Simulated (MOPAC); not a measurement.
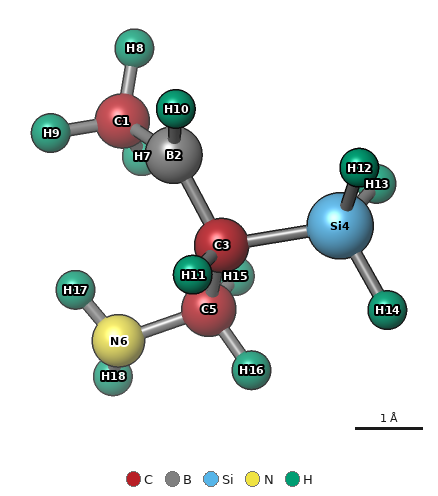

Fig. 1: The structure as given in the input (ball-and-stick view, seen at a tilt; atoms are numbered from 1 in the order of the input).

## C3H12BNSi: property calculation

- system: C3H12BNSi, SMILES CBC([SiH3])CN
- method: AM1, closed shell (MOPAC 23.2.5)

The geometry was optimised with AM1.

Input (mol.mop):
```
AM1 1SCF DISP VECTORS ESP AUX(PRECISION=6) THREADS=1
properties of C3H12BNSi

C      0.000000 +1     0.000000 +1     0.000000 +1
B      1.533248 +1     0.000000 +1     0.000000 +1
C      2.408436 +1     1.267375 +1     0.000000 +1
Si     3.343688 +1     1.328366 +1     1.550674 +1
C      1.704020 +1     2.601702 +1    -0.161638 +1
N      1.052739 +1     2.776900 +1    -1.439879 +1
H     -0.419511 +1     0.966653 +1     0.345160 +1
H     -0.356415 +1    -0.826441 +1     0.650455 +1
H     -0.299029 +1    -0.196988 +1    -1.054062 +1
H      2.100173 +1    -1.052750 +1    -0.021096 +1
H      3.083817 +1     1.081471 +1    -0.875460 +1
H      4.107353 +1     0.098241 +1     1.762346 +1
H      2.447594 +1     1.509484 +1     2.693480 +1
H      4.281819 +1     2.451367 +1     1.535347 +1
H      0.984321 +1     2.730106 +1     0.704693 +1
H      2.471534 +1     3.427443 +1    -0.075370 +1
H      0.448537 +1     2.004615 +1    -1.642706 +1
H      0.515173 +1     3.620999 +1    -1.440579 +1
```

Run on 1 thread of Arm Neoverse N1, 98 GiB of memory available, shared host.

Command:
```bash
mopac mol.mop
```

Output:
```
MOPAC v23.2.5
AM1 CALCULATION RESULTS

 *  AM1        - The AM1 Hamiltonian to be used
 *  ESP        - ELECTROSTATIC POTENTIAL CALCULATION
 *  1SCF       - DO 1 SCF AND THEN STOP
 *  THREADS=1  - MULTI-THREADING NOT USED
 *  AUX        - OUTPUT AUXILIARY INFORMATION
 *  VECTORS    - FINAL EIGENVECTORS TO BE PRINTED
 *  DISP       - PRINT DISPERSION AND HYDROGEN BOND ENERGIES
AM1 1SCF DISP VECTORS ESP AUX(PRECISION=6) THREADS=1
 properties of C3H12BNSi

   ATOM   CHEMICAL          X               Y               Z
  NUMBER   SYMBOL      (ANGSTROMS)     (ANGSTROMS)     (ANGSTROMS)

     1       C          0.00000000  *   0.00000000  *   0.00000000  *
     2       B          1.53324800  *   0.00000000  *   0.00000000  *
     3       C          2.40843600  *   1.26737500  *   0.00000000  *
     4      Si          3.34368800  *   1.32836600  *   1.55067400  *
     5       C          1.70402000  *   2.60170200  *  -0.16163800  *
     6       N          1.05273900  *   2.77690000  *  -1.43987900  *
     7       H         -0.41951100  *   0.96665300  *   0.34516000  *
     8       H         -0.35641500  *  -0.82644100  *   0.65045500  *
     9       H         -0.29902900  *  -0.19698800  *  -1.05406200  *
    10       H          2.10017300  *  -1.05275000  *  -0.02109600  *
    11       H          3.08381700  *   1.08147100  *  -0.87546000  *
    12       H          4.10735300  *   0.09824100  *   1.76234600  *
    13       H          2.44759400  *   1.50948400  *   2.69348000  *
    14       H          4.28181900  *   2.45136700  *   1.53534700  *
    15       H          0.98432100  *   2.73010600  *   0.70469300  *
    16       H          2.47153400  *   3.42744300  *  -0.07537000  *
    17       H          0.44853700  *   2.00461500  *  -1.64270600  *
    18       H          0.51517300  *   3.62099900  *  -1.44057900  *

          CARTESIAN COORDINATES

    NO.       ATOM           X           Y           Z

     1         C          0.0000      0.0000      0.0000
     2         B          1.5332      0.0000      0.0000
     3         C          2.4084      1.2674      0.0000
     4        Si          3.3437      1.3284      1.5507
     5         C          1.7040      2.6017     -0.1616
     6         N          1.0527      2.7769     -1.4399
     7         H         -0.4195      0.9667      0.3452
     8         H         -0.3564     -0.8264      0.6505
     9         H         -0.2990     -0.1970     -1.0541
    10         H          2.1002     -1.0528     -0.0211
    11         H          3.0838      1.0815     -0.8755
    12         H          4.1074      0.0982      1.7623
    13         H          2.4476      1.5095      2.6935
    14         H          4.2818      2.4514      1.5353
    15         H          0.9843      2.7301      0.7047
    16         H          2.4715      3.4274     -0.0754
    17         H          0.4485      2.0046     -1.6427
    18         H          0.5152      3.6210     -1.4406

           Empirical Formula: C3 H12 N B Si  =    18 atoms

      MOLECULAR POINT GROUP   :   C1

      RHF CALCULATION, NO. OF DOUBLY OCCUPIED LEVELS = 18

 -------------------------------------------------------------------------------
 AM1 1SCF DISP VECTORS ESP AUX(PRECISION=6) THREADS=1
 properties of C3H12BNSi

     1SCF WAS SPECIFIED, SO BFGS WAS NOT USED
     SCF FIELD WAS ACHIEVED

                              AM1 CALCULATION

          FINAL HEAT OF FORMATION =        -10.26712 KCAL/MOL =     -42.95764 KJ/MOL

          TOTAL ENERGY            =     -20975.99244 KCAL/MOL = ELECTRONIC ENERGY + CORE-CORE REPULSION
          ENERGY OF ATOMS         =      20965.72531 KCAL/MOL
                              SUM =        -10.26712 KCAL/MOL
          DISPERSION ENERGY       =          0.00000 KCAL/MOL
                              SUM =        -10.26712 KCAL/MOL = FINAL HEAT OF FORMATION

          TOTAL ENERGY            =       -909.60512 EV
          ELECTRONIC ENERGY       =      -3984.66289 EV
          CORE-CORE REPULSION     =       3075.05777 EV
          COSMO AREA              =        157.50 SQUARE ANGSTROMS
          COSMO VOLUME            =        159.08 CUBIC ANGSTROMS

          IONIZATION POTENTIAL    =          9.692243 EV
          HOMO LUMO ENERGIES (EV) =         -9.692  1.195
          NO. OF FILLED LEVELS    =         18
          MOLECULAR WEIGHT        =        101.0300         POINT GROUP:  C1

          MOLECULAR DIMENSIONS (Angstroms)

            Atom       Atom       Distance
            H    18    H    12     5.96425
            H    14    H     8     5.59143
            H    13    H    11     3.41834

          SCF CALCULATIONS        =          1

          WALL-CLOCK TIME         =      0.020 SECONDS
          COMPUTATION TIME        =      0.016 SECONDS

   ATOM   CHEMICAL          X               Y               Z
  NUMBER   SYMBOL      (ANGSTROMS)     (ANGSTROMS)     (ANGSTROMS)

     1       C          0.00000000  *   0.00000000  *   0.00000000  *
     2       B          1.53324800  *   0.00000000  *   0.00000000  *
     3       C          2.40843600  *   1.26737500  *   0.00000000  *
     4      Si          3.34368800  *   1.32836600  *   1.55067400  *
     5       C          1.70402000  *   2.60170200  *  -0.16163800  *
     6       N          1.05273900  *   2.77690000  *  -1.43987900  *
     7       H         -0.41951100  *   0.96665300  *   0.34516000  *
     8       H         -0.35641500  *  -0.82644100  *   0.65045500  *
     9       H         -0.29902900  *  -0.19698800  *  -1.05406200  *
    10       H          2.10017300  *  -1.05275000  *  -0.02109600  *
    11       H          3.08381700  *   1.08147100  *  -0.87546000  *
    12       H          4.10735300  *   0.09824100  *   1.76234600  *
    13       H          2.44759400  *   1.50948400  *   2.69348000  *
    14       H          4.28181900  *   2.45136700  *   1.53534700  *
    15       H          0.98432100  *   2.73010600  *   0.70469300  *
    16       H          2.47153400  *   3.42744300  *  -0.07537000  *
    17       H          0.44853700  *   2.00461500  *  -1.64270600  *
    18       H          0.51517300  *   3.62099900  *  -1.44057900  *

                             CARTESIAN COORDINATES

   1    C        0.000000000     0.000000000     0.000000000
   2    B        1.533248000     0.000000000     0.000000000
   3    C        2.408436000     1.267375000     0.000000000
   4   Si        3.343688000     1.328366000     1.550674000
   5    C        1.704020000     2.601702000    -0.161638000
   6    N        1.052739000     2.776900000    -1.439879000
   7    H       -0.419511000     0.966653000     0.345160000
   8    H       -0.356415000    -0.826441000     0.650455000
   9    H       -0.299029000    -0.196988000    -1.054062000
  10    H        2.100173000    -1.052750000    -0.021096000
  11    H        3.083817000     1.081471000    -0.875460000
  12    H        4.107353000     0.098241000     1.762346000
  13    H        2.447594000     1.509484000     2.693480000
  14    H        4.281819000     2.451367000     1.535347000
  15    H        0.984321000     2.730106000     0.704693000
  16    H        2.471534000     3.427443000    -0.075370000
  17    H        0.448537000     2.004615000    -1.642706000
  18    H        0.515173000     3.620999000    -1.440579000

           Empirical Formula: C3 H12 N B Si  =    18 atoms

      MOLECULAR POINT GROUP   :   C1

                EIGENVECTORS

   Root No.      10        11        12        13        14        15        16        17

                10 A      11 A      12 A      13 A      14 A      15 A      16 A      17 A

               -13.797   -13.496   -13.107   -12.430   -11.880   -11.721   -11.014   -10.786

  S   C    1    0.0066    0.0180    0.0011    0.0131    0.0162    0.0054   -0.0790    0.0286
  Px  C    1   -0.0052    0.2718    0.0272    0.2240    0.1258    0.0075   -0.4607    0.2098
  Py  C    1   -0.1857    0.2793    0.4327   -0.0391   -0.0049    0.0171    0.1171    0.1909
  Pz  C    1    0.6298   -0.0624    0.2242    0.1470   -0.0150   -0.0876   -0.0236   -0.0163
  S   B    2   -0.0051    0.1071    0.0916    0.0451   -0.0165    0.0126    0.0386   -0.0466
  Px  B    2   -0.0156   -0.2161    0.0199   -0.1796   -0.1233    0.0043    0.3717   -0.1955
  Py  B    2   -0.0437    0.1439   -0.0323   -0.0121    0.0222    0.0045   -0.2518   -0.3786
  Pz  B    2    0.1814    0.0040    0.0177   -0.0609    0.0272    0.0901   -0.0238    0.0214
  S   C    3    0.0334    0.0039   -0.1104   -0.0162    0.0011    0.0515   -0.0349   -0.0265
  Px  C    3   -0.0523   -0.2723    0.1884   -0.0248   -0.1122    0.0858   -0.2246    0.4437
  Py  C    3    0.1082    0.2104   -0.1331    0.1431    0.1729   -0.0472    0.1894    0.3765
  Pz  C    3    0.1388    0.0563   -0.1085   -0.3169    0.0749    0.5166   -0.0369    0.0820
  S  Si    4   -0.0382    0.0410   -0.0270    0.0111    0.0069    0.0556   -0.0331    0.0561
  Px Si    4   -0.1295   -0.0717    0.1765    0.3879    0.2729    0.0616    0.1234   -0.2205
  Py Si    4   -0.0081    0.1602    0.0149    0.2682   -0.4727    0.1979    0.0522   -0.0702
  Pz Si    4   -0.0382    0.1369   -0.0773    0.0078   -0.1437   -0.4666    0.0583   -0.1157
  S   C    5   -0.0145   -0.0438    0.0078    0.0067    0.0634   -0.0538    0.0499   -0.0113
  Px  C    5    0.0890    0.3416    0.1718   -0.1785    0.1064   -0.1082    0.0878   -0.1108
  Py  C    5   -0.1026   -0.1567    0.3189   -0.2241   -0.1386    0.0581   -0.2660   -0.1377
  Pz  C    5   -0.0736   -0.1611    0.0826    0.0468    0.0318   -0.0964    0.0004   -0.0516
  S   N    6    0.0750    0.0921   -0.0175   -0.0778    0.0005    0.0649    0.0187   -0.0200
  Px  N    6    0.0956    0.1949   -0.0485   -0.1619   -0.0097    0.1280    0.0423   -0.0569
  Py  N    6   -0.0356    0.1743   -0.1645    0.1116    0.0544   -0.0601    0.0884    0.0136
  Pz  N    6   -0.0456   -0.1516   -0.1583    0.1195   -0.0702    0.1186   -0.0732    0.1761
  S   H    7    0.0287    0.0882    0.3739   -0.0482   -0.0472   -0.0152    0.2230    0.1157
  S   H    8    0.4205   -0.2696   -0.1701    0.0442   -0.0335   -0.0597    0.0011   -0.2044
  S   H    9   -0.4630   -0.0518   -0.2492   -0.1687   -0.0115    0.0742    0.0816   -0.0626
  S   H   10    0.0201   -0.1465    0.0927   -0.0485   -0.0712   -0.0045    0.4863    0.2524
  S   H   11   -0.1099   -0.1954    0.1238    0.1725   -0.1307   -0.2774   -0.1397    0.1188
  S   H   12   -0.0837   -0.1101    0.0518   -0.0115    0.5830   -0.1936    0.0286   -0.0411
  S   H   13    0.0112    0.1711   -0.1662   -0.1858   -0.3804   -0.4054   -0.0670    0.1109
  S   H   14   -0.1040    0.0977    0.1130    0.4650   -0.2027    0.2646    0.1232   -0.2301
  S   H   15   -0.1064   -0.3130    0.0120    0.1072   -0.0411   -0.0466   -0.0510    0.0224
  S   H   16   -0.0298    0.0681    0.3144   -0.2246   -0.0044   -0.0553   -0.0994   -0.2066
  S   H   17   -0.0245   -0.1383    0.1881   -0.0629   -0.0205   -0.0345   -0.0718   -0.0395
  S   H   18   -0.0404    0.0873   -0.1064    0.1381    0.0575   -0.1029    0.0738    0.0267

   Root No.      18        19        20        21        22        23        24        25

                18 A      19 A      20 A      21 A      22 A      23 A      24 A      25 A

                -9.692     1.195     1.569     1.637     1.928     2.379     2.910     3.741

  S   C    1    0.0123    0.0123   -0.0116    0.0021   -0.0137   -0.0334   -0.1629   -0.0036
  Px  C    1    0.0508    0.0233   -0.0265    0.0063   -0.0319   -0.0736   -0.3567   -0.1424
  Py  C    1    0.0043    0.0012    0.0033    0.0005    0.0014    0.0009   -0.0166    0.0119
  Pz  C    1   -0.0140    0.0233   -0.0066    0.0028    0.0400    0.0573   -0.0234   -0.0128
  S   B    2   -0.0186   -0.0089    0.1012    0.0045    0.0390    0.0784    0.5952    0.0706
  Px  B    2   -0.0428    0.0173    0.0347    0.0065    0.0109   -0.0036    0.0386   -0.0965
  Py  B    2   -0.0305   -0.0147    0.0503    0.0060    0.0107    0.0015    0.0294    0.0143
  Pz  B    2   -0.0159    0.6429   -0.0983    0.0513    0.4761    0.4531   -0.0492   -0.0131
  S   C    3   -0.0275    0.1139    0.1385   -0.0116   -0.0663   -0.1955   -0.1527    0.0006
  Px  C    3    0.0937    0.1339    0.1507    0.0167   -0.0409   -0.1510    0.3087   -0.2615
  Py  C    3   -0.0277    0.0187    0.0387   -0.0184    0.0067    0.0001    0.2710    0.2717
  Pz  C    3   -0.0447    0.2145    0.2417   -0.0078   -0.0836   -0.3090   -0.0417    0.0312
  S  Si    4   -0.0050   -0.1750    0.0026   -0.0249   -0.4287    0.6026   -0.0405    0.0429
  Px Si    4    0.0149    0.1214    0.5516    0.5255   -0.0219    0.0073   -0.0808    0.0247
  Py Si    4    0.0035   -0.1900    0.4762   -0.4536    0.2995    0.1353   -0.0874   -0.0791
  Pz Si    4   -0.0077    0.5353    0.2114   -0.3155   -0.3975   -0.1715    0.0231   -0.0596
  S   C    5   -0.0324    0.0208   -0.0237    0.0576   -0.0191    0.0333    0.0259   -0.1893
  Px  C    5   -0.1545    0.0344    0.0078    0.0199   -0.0067   -0.0159    0.1165   -0.1560
  Py  C    5   -0.0426   -0.0346    0.0192   -0.0638    0.0046   -0.0086    0.0209    0.1611
  Pz  C    5    0.2249    0.0151    0.0350   -0.0156   -0.0025   -0.0475   -0.0122    0.4083
  S   N    6    0.2667    0.0226    0.0417   -0.0257    0.0046   -0.0528    0.0057    0.3370
  Px  N    6    0.5666   -0.0057    0.0057   -0.0016   -0.0089   -0.0043   -0.0038   -0.1486
  Py  N    6    0.0524   -0.0104   -0.0031   -0.0001   -0.0046   -0.0004   -0.0035    0.0209
  Pz  N    6   -0.5373    0.0314    0.0547   -0.0334    0.0019   -0.0653    0.0345    0.1930
  S   H    7   -0.0038   -0.0449    0.0103   -0.0033   -0.0437   -0.0451    0.0255   -0.0348
  S   H    8   -0.0244   -0.1002    0.0280   -0.0049   -0.0737   -0.0747    0.0300   -0.0294
  S   H    9   -0.0003    0.1522   -0.0212    0.0116    0.1287    0.1342   -0.0062   -0.0348
  S   H   10   -0.0066    0.0006   -0.0266   -0.0162   -0.0229   -0.0513   -0.4647    0.0062
  S   H   11    0.0997    0.1633   -0.0356   -0.0863    0.0480    0.0603   -0.0855    0.2609
  S   H   12    0.0030   -0.1500    0.0645   -0.4310    0.4064   -0.1720    0.0002   -0.0490
  S   H   13   -0.0099   -0.1640    0.0864    0.4571    0.3596   -0.1781   -0.0182    0.0212
  S   H   14    0.0046    0.1519   -0.5233    0.0165    0.0401   -0.3225    0.0839    0.0026
  S   H   15    0.3543    0.0113    0.0065    0.0211   -0.0036    0.0017    0.0780   -0.2385
  S   H   16   -0.1889    0.0055   -0.0160    0.0124   -0.0154   -0.0149   -0.1476    0.1406
  S   H   17   -0.1634   -0.0116   -0.0171    0.0096   -0.0075    0.0260    0.0068   -0.2887
  S   H   18   -0.1469   -0.0156   -0.0392    0.0301   -0.0041    0.0493    0.0009   -0.3859

              NET ATOMIC CHARGES AND DIPOLE CONTRIBUTIONS

  ATOM NO.   TYPE          CHARGE      No. of ELECS.   s-Pop       p-Pop
    1          C          -0.346561        4.3466     1.23894     3.10763
    2          B           0.247605        2.7524     1.21524     1.53715
    3          C          -0.543007        4.5430     1.26327     3.27973
    4         Si           0.832928        3.1671     0.83054     2.33653
    5          C          -0.049003        4.0490     1.21701     2.83199
    6          N          -0.346201        5.3462     1.58808     3.75812
    7          H           0.077618        0.9224     0.92238
    8          H           0.090241        0.9098     0.90976
    9          H           0.098402        0.9016     0.90160
   10          H          -0.060633        1.0606     1.06063
   11          H           0.139826        0.8602     0.86017
   12          H          -0.179787        1.1798     1.17979
   13          H          -0.187720        1.1877     1.18772
   14          H          -0.178909        1.1789     1.17891
   15          H           0.037899        0.9621     0.96210
   16          H           0.083731        0.9163     0.91627
   17          H           0.140797        0.8592     0.85920
   18          H           0.142774        0.8572     0.85723
 DIPOLE           X         Y         Z       TOTAL
 POINT-CHG.     0.171    -0.117     0.696     0.726
 HYBRID        -1.328     0.149     0.006     1.337
 SUM           -1.157     0.032     0.702     1.354

          ATOMIC ORBITAL ELECTRON POPULATIONS

     Atom    s        px        py        pz
    1  C   1.23894   1.08087   1.01497   1.01179
    2  B   1.21524   0.70795   0.71088   0.11833
    3  C   1.26327   1.11931   1.03132   1.12910
    4 Si   0.83054   0.78616   0.81285   0.73752
    5  C   1.21701   0.97558   0.95906   0.89735
    6  N   1.58808   1.36855   1.07441   1.31516
    7  H   0.92238
    8  H   0.90976
    9  H   0.90160
   10  H   1.06063
   11  H   0.86017
   12  H   1.17979
   13  H   1.18772
   14  H   1.17891
   15  H   0.96210
   16  H   0.91627
   17  H   0.85920
   18  H   0.85723

NAICAS DUMPED:   5.56 PERCENT COMPLETE
NAICAS DUMPED:  11.11 PERCENT COMPLETE
NAICAS DUMPED:  16.67 PERCENT COMPLETE
NAICAS DUMPED:  22.22 PERCENT COMPLETE
NAICAS DUMPED:  27.78 PERCENT COMPLETE
NAICAS DUMPED:  33.33 PERCENT COMPLETE
NAICAS DUMPED:  38.89 PERCENT COMPLETE
NAICAS DUMPED:  44.44 PERCENT COMPLETE
NAICAS DUMPED:  50.00 PERCENT COMPLETE
NAICAS DUMPED:  55.56 PERCENT COMPLETE
NAICAS DUMPED:  61.11 PERCENT COMPLETE
NAICAS DUMPED:  66.67 PERCENT COMPLETE
NAICAS DUMPED:  72.22 PERCENT COMPLETE
NAICAS DUMPED:  77.78 PERCENT COMPLETE
NAICAS DUMPED:  83.33 PERCENT COMPLETE
NAICAS DUMPED:  88.89 PERCENT COMPLETE
NAICAS DUMPED:  94.44 PERCENT COMPLETE
NAICAS DUMPED: 100.00 PERCENT COMPLETE

            ELECTROSTATIC POTENTIAL CHARGES

               ATOM NO.    TYPE    CHARGE
                    1          C    -0.6832
                    2          B     0.5242
                    3          C    -0.4363
                    4         Si     1.2437
                    5          C     0.0804
                    6          N    -0.7179
                    7          H     0.1594
                    8          H     0.1508
                    9          H     0.1643
                   10          H    -0.1687
                   11          H     0.0949
                   12          H    -0.3502
                   13          H    -0.3459
                   14          H    -0.3406
                   15          H     0.0045
                   16          H     0.0711
                   17          H     0.2793
                   18          H     0.2699

            THE NUMBER OF POINTS IS:       858
            THE RMS DEVIATION IS:       1.0571
            THE RRMS DEVIATION IS:      0.1686

     DIPOLE MOMENT EVALUATED FROM THE POINT CHARGES

             X        Y        Z       TOTAL
          -1.1385  -0.0276  -0.3454   1.1901

         TIME TO CALCULATE ESP:    0.20 SECONDS

 *                    *
 * JOB ENDED NORMALLY *
 *                    *

 TOTAL JOB TIME:             0.23 SECONDS

 == MOPAC DONE ==
```

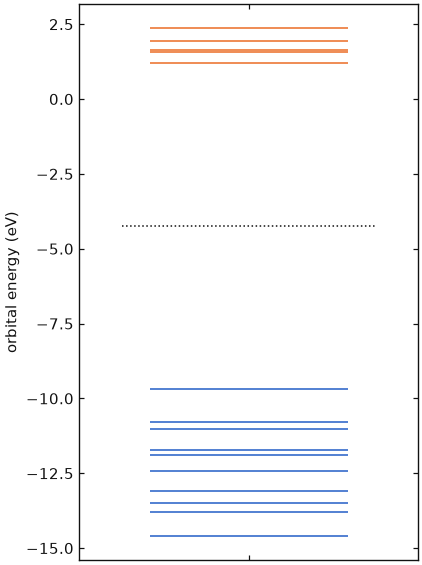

Fig. 2: Orbital energies near the frontier; the dotted line parts filled from empty levels, and levels within 0.02 eV of each other stand side by side. Highest filled −9.69 eV, lowest empty 1.20 eV, 10.89 eV apart.

Key numbers:

| quantity | value |
| --- | --- |
| outcome | converged |
| total energy | −33.427372 hartree |
| dispersion energy | 0.000000 hartree |
| heat of formation | −10.27 kcal/mol |
| basis functions | 36 |
| HOMO | −9.69 eV |
| LUMO | 1.20 eV |
| dipole moment | 1.35 D |
| peak memory | 0.073 GiB |

MOPAC's energies along a path are heats of formation.
